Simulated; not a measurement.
# Bands of blue phosphorene 5 layers along high-symmetry lines in an electric field

Blue phosphorene 5 layers, with a = 3.248 Å in the plane. Computed with PBE (a plane-wave cutoff of 420 eV and 18 × 18 × 1 k-points). The field stands at right angles to the layer. Each panel has its zero at its own valence-band top.

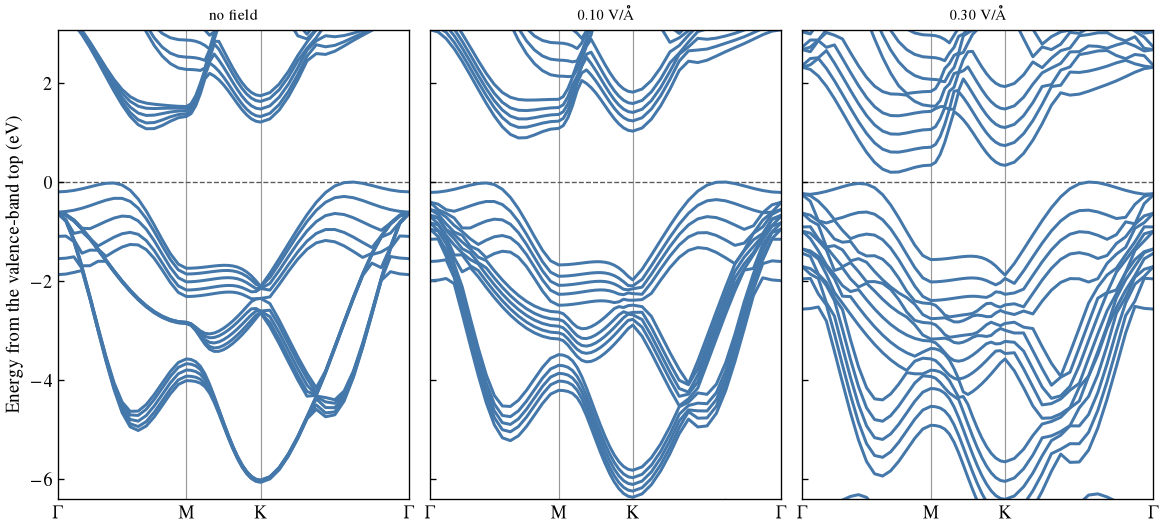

| field | gap on the path (eV) | smallest vertical gap (eV) | valence top | conduction bottom |
| --- | --- | --- | --- | --- |
| no field | 1.08 | 1.49 | between Γ and K (about 37 % of the way from Γ) | between M and Γ (about 31 % of the way from M) |
| 0.10 V/Å | 0.89 | 1.26 | between Γ and K (about 37 % of the way from Γ) | between M and Γ (about 31 % of the way from M) |
| 0.30 V/Å | 0.20 | 0.51 | between Γ and K (about 44 % of the way from Γ) | between M and Γ (about 31 % of the way from M) |

The gap on this path is largest with no field, 1.08 eV, and smallest with 0.30 V/Å, 0.20 eV. PBE as a rule gives too small a gap, so the measured one is probably larger.

Run times and hardware (PBE-D3(BJ), P, 10 atoms, k-mesh 18×18×1, cutoff 420 eV), all on 2 threads of Arm Neoverse V2, shared host:

| run | runs | wall time |
| --- | --- | --- |
| SCF, bands and DOS | 1 | 42 s |
| SCF and bands | 2 | 43 to 48 s each |
